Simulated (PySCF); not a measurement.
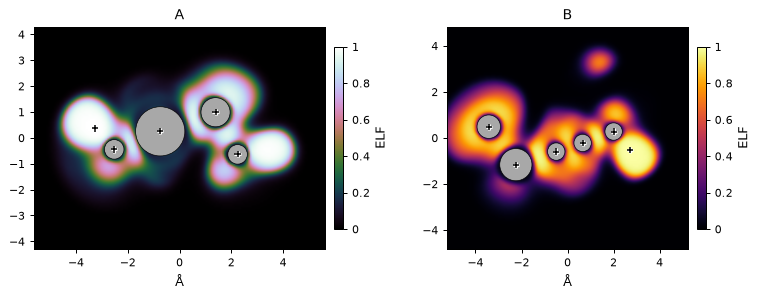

The ELF of 2 systems, each on a plane through atoms (crosses mark nuclei in the plane; grey discs cover the cores).

The calculation used CAM-B3LYP/def2-SVPD, SCF density, gas phase (PySCF 2.14.0).

System 1: C4H7ClSSi (SMILES CSCC#C[SiH2]Cl), the plane of atoms C5, Si6 and Cl7. Geometry: GFN2-xTB.

```yaml
atoms:
  - { symbol: C, position_ang: [-2.2668, 0.6998, -0.3058] }
  - { symbol: S, position_ang: [-1.9919, -0.7816, -1.3142] }
  - { symbol: C, position_ang: [-0.8414, -1.6866, -0.1978] }
  - { symbol: C, position_ang: [0.3732, -0.9441, -0.0028] }
  - { symbol: C, position_ang: [1.3514, -0.2489, 0.1241] }
  - { symbol: Si, position_ang: [2.8512, 0.7996, 0.3495] }
  - { symbol: Cl, position_ang: [2.3528, 2.3233, 1.5892] }
  - { symbol: H, position_ang: [-1.3077, 1.1468, -0.0590] }
  - { symbol: H, position_ang: [-2.8137, 0.4348, 0.5955] }
  - { symbol: H, position_ang: [-2.8547, 1.3835, -0.9090] }
  - { symbol: H, position_ang: [-0.6450, -2.6365, -0.6960] }
  - { symbol: H, position_ang: [-1.3563, -1.8627, 0.7492] }
  - { symbol: H, position_ang: [3.9026, 0.0092, 0.9828] }
  - { symbol: H, position_ang: [3.2456, 1.3630, -0.9380] }
```

System 2: C5H11CuS, the plane of atoms Cu1, S2 and C6. Geometry: PBE0-D3(BJ)/def2-SVP.

```yaml
atoms:
  - { symbol: Cu, position_ang: [-0.2855, 1.3314, -1.3877] }
  - { symbol: S, position_ang: [-0.2806, 1.3184, 0.8735] }
  - { symbol: C, position_ang: [1.2930, 0.3991, 1.1748] }
  - { symbol: C, position_ang: [0.8923, -0.9962, 1.6407] }
  - { symbol: C, position_ang: [-0.4139, -1.3520, 0.9413] }
  - { symbol: C, position_ang: [-1.3354, -0.1616, 1.1408] }
  - { symbol: H, position_ang: [1.8811, 0.9528, 1.9193] }
  - { symbol: H, position_ang: [1.8529, 0.3764, 0.2299] }
  - { symbol: H, position_ang: [1.6918, -1.7214, 1.4251] }
  - { symbol: H, position_ang: [0.7367, -0.9945, 2.7321] }
  - { symbol: H, position_ang: [-0.2385, -1.4986, -0.1378] }
  - { symbol: H, position_ang: [-0.8624, -2.2749, 1.3410] }
  - { symbol: H, position_ang: [-2.1695, -0.1218, 0.4275] }
  - { symbol: H, position_ang: [-1.7386, -0.1166, 2.1640] }
  - { symbol: C, position_ang: [-0.2716, 1.2326, -3.2966] }
  - { symbol: H, position_ang: [-1.2957, 1.2379, -3.7103] }
  - { symbol: H, position_ang: [0.2236, 0.3148, -3.6606] }
  - { symbol: H, position_ang: [0.2639, 2.0911, -3.7393] }
```

Question: Match each panel to its system.

Answer: Panel A is system 2, C5H11CuS: the plane holds Cu, S, C and H. C–S (1.84 Å): the ELF peaks at about 0.95 between the atoms: localised, covalent bonding. Panel B is system 1, C4H7ClSSi: the plane holds C, Si, Cl and H. C–C (1.21 Å): the ELF peaks at about 0.85 between the atoms; a multiple bond.

Of two timed runs behind this (TDDFT CAM-B3LYP/def2-SVPD; inputs of 14 to 18 atoms), the shorter needed 39 s of wall time and the longer 95 s, on one thread of Intel Xeon 6975P-C. The hosts were shared, so the times are rough.
